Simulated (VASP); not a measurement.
# NiO: structure and properties in VASP, part 5 of 10

Aim: relax NiO, then compute properties on the relaxed cell. The start is a cell from a database of measured crystal structures.

VASP 6.6.1, plane waves and PAW; the level of theory is named at each step.

Still holding for the runs below: The magnetic order is the lowest of the few collinear ones that converged above; longer or canted patterns were not tried. The cell is doubled for it, so bands and modes from the zone boundary of the chemical cell fold onto Γ and the labels are those of the larger cell.

So far, gap on the k-mesh (eV): step 2 (magnetic order: ferromagnetic) 1.92; step 3 (magnetic order: antiferromagnetic, q = (0, 0, 1/2)) 3.16; step 4 (magnetic order: antiferromagnetic, q = (1/2, 1/2, 0)) 2.04; step 6 (full relaxation (PBE + D3(BJ) + U)) 3.17.

**7. Density, ELF and potential (PBE + D3(BJ) + U)**

Level of this step: PBE with D3(BJ), DFT+U (Ni d 5 eV), spin-polarised from an antiferromagnetic start; plane waves and PAW (Ni, O) (VASP).

A single point on the relaxed cell gives a clean self-consistent state, with density, ELF and potential written out.

Contents of INCAR:

```
SYSTEM = NiO
PREC = Accurate
ENCUT = 520
EDIFF = 1E-06
NELM = 100
ISMEAR = 0
SIGMA = 0.05
LREAL = .FALSE.
ALGO = Normal
GGA = PE
IVDW = 12
NBANDS = 24
ISPIN = 2
MAGMOM = 1.69 -1.69 0 0
LDAU = .TRUE.
LDAUTYPE = 2
LDAUL = 2 -1
LDAUU = 5 0
LDAUJ = 0 0
LDAUPRINT = 1
LASPH = .TRUE.
LMAXMIX = 4
LORBIT = 11
LWAVE = .FALSE.
LCHARG = .TRUE.
ISIF = 2
LELF = .TRUE.
LVHAR = .TRUE.
```

Contents of POSCAR:

```
NiO
1.0
    0.0000000000      2.0829255300      2.0829255300
    2.0829255300      0.0000000000      2.0829255300
    4.1646130828      4.1646130828      0.0012379773
Ni O
2 2
Direct
    0.0000000000      0.0000000000      0.0000000000
    0.0000000000      0.0000000000      0.5000000000
    0.5000000000      0.5000000000      0.2500000000
    0.5000000000      0.5000000000      0.7500000000
```

Contents of KPOINTS:

```
Automatic mesh
0
Gamma
9 9 9
0 0 0
```

PAW data sets: Ni and O (PBE family, release 64).

Run with:

```bash
$ mpirun -np 4 vasp_std
```

Log:

```text
[banner, memory and clock lines left out]
running    4 mpi-ranks, on    1 nodes
 distrk:  each k-point on    4 cores,    1 groups
 distr:  one band on    1 cores,    4 groups

 POSCAR found type information on POSCAR NiO
 POSCAR found :  2 types and       4 ions
 LDA part: xc-table for (Slater+PW92), standard interpolation
 POSCAR, INCAR and KPOINTS ok, starting setup
 FFT: planning ... GRIDC
 FFT: planning ... GRID_SOFT
 FFT: planning ... GRID
 WAVECAR not read
 entering main loop
       N       E                     dE             d eps       ncg     rms          rms(c)
DAV:   1     0.247066098020E+03    0.24707E+03   -0.15366E+04  8480   0.178E+03
DAV:   2     0.284399184860E+01   -0.24422E+03   -0.22122E+03  8768   0.361E+02
DAV:   3    -0.204057610915E+02   -0.23250E+02   -0.22488E+02  9496   0.129E+02
DAV:   4    -0.207938026666E+02   -0.38804E+00   -0.38769E+00  9040   0.170E+01
DAV:   5    -0.208025432176E+02   -0.87406E-02   -0.87403E-02 10048   0.246E+00    0.218E+01
DAV:   6    -0.195399436763E+02    0.12626E+01   -0.20201E+01 11760   0.103E+02    0.231E+01
DAV:   7    -0.205837166004E+02   -0.10438E+01   -0.43986E+00  9832   0.423E+01    0.116E+01
DAV:   8    -0.207653129622E+02   -0.18160E+00   -0.91971E-01 11360   0.184E+01    0.859E+00
DAV:   9    -0.208732982009E+02   -0.10799E+00   -0.14030E-01 10224   0.135E+01    0.145E+00
DAV:  10    -0.208701389751E+02    0.31592E-02   -0.67536E-02 12200   0.507E+00    0.423E-01
DAV:  11    -0.208725191252E+02   -0.23802E-02   -0.21626E-02  8296   0.148E+00    0.133E-01
DAV:  12    -0.208727600538E+02   -0.24093E-03   -0.35921E-04 10704   0.228E-01    0.754E-02
DAV:  13    -0.208728604102E+02   -0.10036E-03   -0.19068E-04 10408   0.404E-01    0.452E-02
DAV:  14    -0.208728764727E+02   -0.16062E-04   -0.66016E-05 10240   0.190E-01    0.119E-02
DAV:  15    -0.208728788934E+02   -0.24207E-05   -0.11329E-05  9248   0.369E-02    0.474E-03
DAV:  16    -0.208728793123E+02   -0.41897E-06   -0.36702E-07  5008   0.159E-02
   1 F= -.21941583E+02 E0= -.21941583E+02  d E =-.264286E-17  mag=     0.0000
```

Run time: 23 s. Hardware: 4 MPI ranks of Intel Xeon 6975P-C (Granite Rapids), shared host; peak memory 0.66 GiB.

From OUTCAR (step 7):

```text
   ENCUT  =  520.0 eV  38.22 Ry    6.18 a.u.   5.48  5.48 10.95*2*pi/ulx,y,z

   NELECT =      32.0000    total number of electrons

atom =   1  type =  1  l = 2

 onsite density matrix

spin component  1

  0.9802 -0.0000  0.0000 -0.0000  0.0000
 -0.0000  0.9802  0.0000  0.0000 -0.0000
  0.0000  0.0000  1.0243  0.0000 -0.0000
 -0.0000  0.0000  0.0000  0.9802  0.0000
  0.0000 -0.0000 -0.0000  0.0000  1.0243

spin component  2

  0.9778 -0.0000  0.0004 -0.0000  0.0000
 -0.0000  0.9778  0.0002  0.0000 -0.0003
  0.0004  0.0002  0.1775  0.0002 -0.0000
 -0.0000  0.0000  0.0002  0.9778  0.0003
  0.0000 -0.0003 -0.0000  0.0003  0.1775

 occupancies and eigenvectors

  o =  0.1775  v =  0.0000  0.0000  0.0000  0.0000  0.0000 -0.0004 -0.0002  1.0000 -0.0002  0.0000      0.0000  0.0000  0.0000  0.0000  0.0000  0.0000  0.0000  0.0000  0.0000  0.0000
  o =  0.1775  v =  0.0000  0.0000  0.0000  0.0000  0.0000  0.0000  0.0004 -0.0000 -0.0004  1.0000      0.0000  0.0000  0.0000  0.0000  0.0000  0.0000  0.0000  0.0000  0.0000  0.0000
  o =  0.9778  v =  0.0000  0.0000  0.0000  0.0000  0.0000  0.0000  0.7071  0.0000 -0.7071 -0.0005      0.0000  0.0000  0.0000  0.0000  0.0000  0.0000  0.0000  0.0000  0.0000  0.0000
  o =  0.9778  v =  0.0000  0.0000  0.0000  0.0000  0.0000  0.8165  0.4082  0.0005  0.4083  0.0000      0.0000  0.0000  0.0000  0.0000  0.0000  0.0000  0.0000  0.0000  0.0000  0.0000
  o =  0.9778  v =  0.0000  0.0000  0.0000  0.0000  0.0000 -0.5774  0.5774 -0.0000  0.5774  0.0000      0.0000  0.0000  0.0000  0.0000  0.0000  0.0000  0.0000  0.0000  0.0000  0.0000
  o =  0.9802  v =  0.0000  0.7071 -0.0000 -0.7071  0.0001  0.0000  0.0000  0.0000  0.0000  0.0000      0.0000  0.0000  0.0000  0.0000  0.0000  0.0000  0.0000  0.0000  0.0000  0.0000
  o =  0.9802  v = -0.8165 -0.4082  0.0001 -0.4082  0.0000  0.0000  0.0000  0.0000  0.0000  0.0000      0.0000  0.0000  0.0000  0.0000  0.0000  0.0000  0.0000  0.0000  0.0000  0.0000
  o =  0.9802  v = -0.5774  0.5773 -0.0000  0.5773 -0.0000  0.0000  0.0000  0.0000  0.0000  0.0000      0.0000  0.0000  0.0000  0.0000  0.0000  0.0000  0.0000  0.0000  0.0000  0.0000
  o =  1.0243  v = -0.0001 -0.0000 -1.0000 -0.0000 -0.0000  0.0000  0.0000  0.0000  0.0000  0.0000      0.0000  0.0000  0.0000  0.0000  0.0000  0.0000  0.0000  0.0000  0.0000  0.0000
  o =  1.0243  v =  0.0000 -0.0000 -0.0000  0.0000  1.0000  0.0000  0.0000  0.0000  0.0000  0.0000      0.0000  0.0000  0.0000  0.0000  0.0000  0.0000  0.0000  0.0000  0.0000  0.0000

atom =   2  type =  1  l = 2

 onsite density matrix

spin component  1

spin component  2

 occupancies and eigenvectors

  o =  0.1775  v = -0.0004 -0.0002  1.0000 -0.0002  0.0000  0.0000  0.0000  0.0000  0.0000  0.0000      0.0000  0.0000  0.0000  0.0000  0.0000  0.0000  0.0000  0.0000  0.0000  0.0000
  o =  0.1775  v =  0.0000  0.0004 -0.0000 -0.0004  1.0000  0.0000  0.0000  0.0000  0.0000  0.0000      0.0000  0.0000  0.0000  0.0000  0.0000  0.0000  0.0000  0.0000  0.0000  0.0000
  o =  0.9778  v =  0.0000  0.7071  0.0000 -0.7071 -0.0005  0.0000  0.0000  0.0000  0.0000  0.0000      0.0000  0.0000  0.0000  0.0000  0.0000  0.0000  0.0000  0.0000  0.0000  0.0000
  o =  0.9778  v =  0.8165  0.4082  0.0005  0.4083  0.0000  0.0000  0.0000  0.0000  0.0000  0.0000      0.0000  0.0000  0.0000  0.0000  0.0000  0.0000  0.0000  0.0000  0.0000  0.0000
  o =  0.9778  v = -0.5774  0.5774 -0.0000  0.5774  0.0000  0.0000  0.0000  0.0000  0.0000  0.0000      0.0000  0.0000  0.0000  0.0000  0.0000  0.0000  0.0000  0.0000  0.0000  0.0000
  o =  0.9802  v =  0.0000  0.0000  0.0000  0.0000  0.0000  0.0000 -0.7071 -0.0000  0.7071 -0.0001      0.0000  0.0000  0.0000  0.0000  0.0000  0.0000  0.0000  0.0000  0.0000  0.0000
  o =  0.9802  v =  0.0000  0.0000  0.0000  0.0000  0.0000 -0.8165 -0.4082  0.0001 -0.4082  0.0000      0.0000  0.0000  0.0000  0.0000  0.0000  0.0000  0.0000  0.0000  0.0000  0.0000
  o =  0.9802  v =  0.0000  0.0000  0.0000  0.0000  0.0000  0.5774 -0.5773  0.0000 -0.5773  0.0000      0.0000  0.0000  0.0000  0.0000  0.0000  0.0000  0.0000  0.0000  0.0000  0.0000
  o =  1.0243  v =  0.0000  0.0000  0.0000  0.0000  0.0000 -0.0001 -0.0000 -1.0000 -0.0000 -0.0000      0.0000  0.0000  0.0000  0.0000  0.0000  0.0000  0.0000  0.0000  0.0000  0.0000
  o =  1.0243  v =  0.0000  0.0000  0.0000  0.0000  0.0000  0.0000 -0.0000 -0.0000  0.0000  1.0000      0.0000  0.0000  0.0000  0.0000  0.0000  0.0000  0.0000  0.0000  0.0000  0.0000

 E-fermi :   6.7751

 spin component 1
 k-point     1 :       0.0000    0.0000    0.0000
  band No.  band energies     occupation
    ...
     12       5.5088      1.00000
     13       5.5088      1.00000
     14       5.5165      1.00000
     15       5.6954      1.00000
     16       5.6955      1.00000
     17       9.8587      0.00000
     18      10.4342      0.00000
     19      10.4348      0.00000
     20      13.7690      0.00000
     21      18.3648      0.00000
    ...

 k-point     2 :       0.1111    0.0000   -0.0000
  band No.  band energies     occupation
    ...
     12       4.9928      1.00000
     13       5.0471      1.00000
     14       5.1102      1.00000
     15       6.0396      1.00000
     16       6.1428      1.00000
     17      10.2661      0.00000
     18      10.3393      0.00000
     19      10.7181      0.00000
     20      14.5043      0.00000
     21      18.1936      0.00000
    ...

 Edisp (eV)   -1.06870

  Total       0.00391     0.00391     0.00391    -0.01633     0.01633     0.01633
  in kB       0.17325     0.17325     0.17325    -0.72433     0.72433     0.72433
  external pressure =        0.17 kB  Pullay stress =        0.00 kB

 POSITION                                       TOTAL-FORCE (eV/Angst)
 -----------------------------------------------------------------------------------
      0.00000      0.00000      0.00000         0.000000      0.000000     -0.000000
      2.08231      2.08231      0.00062         0.000000      0.000000     -0.000000
      2.08262      2.08262      2.08324        -0.000000     -0.000000     -0.000000
      4.16492      4.16492      2.08385        -0.000000     -0.000000      0.000000
 -----------------------------------------------------------------------------------
    total drift:                                0.000000     -0.000000     -0.000000

  FREE ENERGIE OF THE ION-ELECTRON SYSTEM (eV)
  ---------------------------------------------------
  free  energy   TOTEN  =       -21.9415825293 eV

  energy  without entropy=      -21.9415825293  energy(sigma->0) =      -21.94158253

[... 6 parts as in an earlier step ...]

[... 11 further parts left out ...]
```

With spin, VASP writes an ELF for each channel.

This step gave:

```
SCF cycles        : 16
Fermi energy      : 6.775 eV
pressure          : 0.01733 GPa
gap on the k-mesh : 3.169 eV
```

Valence electrons inside each PAW sphere by angular momentum. Sphere charges, by row:

| atom | s (e) | p (e) | d (e) | tot (e) |
| --- | --- | --- | --- | --- |
| Ni1 | 0.342 | 0.425 | 8.25 | 9.018 |
| Ni2 | 0.342 | 0.425 | 8.25 | 9.018 |
| O3 | 1.551 | 3.469 | 0 | 5.021 |
| O4 | 1.551 | 3.469 | 0 | 5.021 |

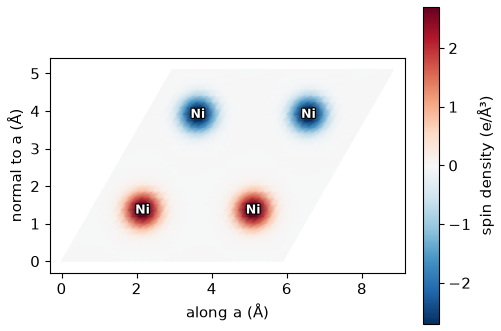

Spin density in the ac plane at fractional y = 0.000, with atoms of Ni within 0.2 Å of it. The map starts off the cell's origin, so that atoms lie inside it.

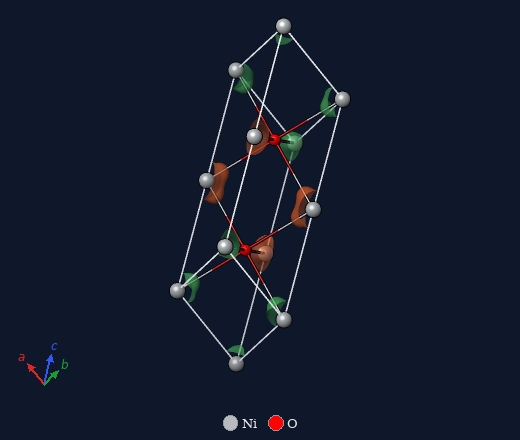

Surfaces of spin density = ±0.95 e/Å³, which hold about 50 % of the integral of its size. The two colours are the two signs. Bonds to atoms that aren't drawn are left out.

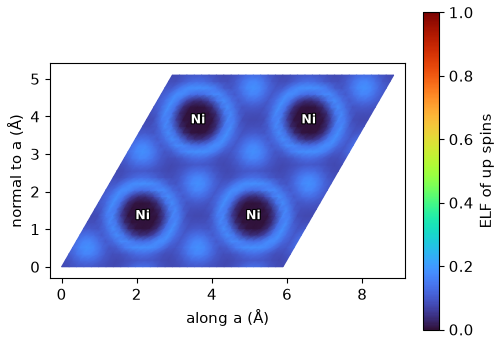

ELF of up spins in the ac plane at fractional y = 0.000, with atoms of Ni within 0.2 Å of it. It is the smooth field of the valence electrons, not physical close to the nuclei. The map starts off the cell's origin, so that atoms lie inside it.

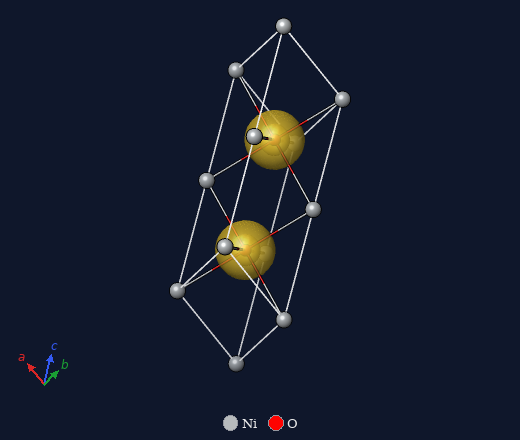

Surface of ELF of up spins = 0.75. Bonds to atoms that aren't drawn are left out.

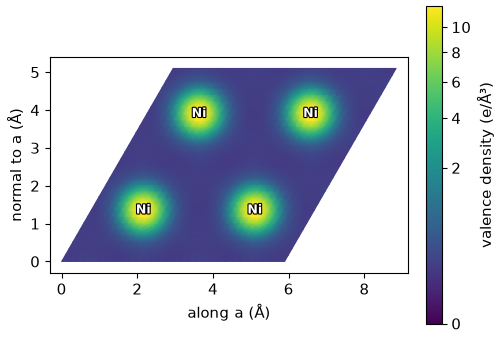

Valence density in the ac plane at fractional y = 0.000, with atoms of Ni within 0.2 Å of it. It is the smooth field of the valence electrons, not physical close to the nuclei. The map starts off the cell's origin, so that atoms lie inside it. The colour scale is stretched toward low values.

In this run the pressure is 0.02 GPa, small enough to go on.

(Continued in part 6 of 10.)

[Lines on the potential files, build, host, timing and source positions are cut from VASP's logs without a mark.]

[Logs are printed without paths, hosts, clocks, repeated set-up lines and the standing remarks that a program may print on its own settings, such as how far it seeks lower states.]

[Hosts, paths, dates, database ids (printed as entryN), source tags and the programs' standing remarks are cut or masked in the printed files.]

[A measured line is paired with the nearest computed mode of its activity, which favours agreement.]

[In band tables of VASP the shares of atoms and orbitals are scaled to a sum of 1 inside the atoms' spheres.]
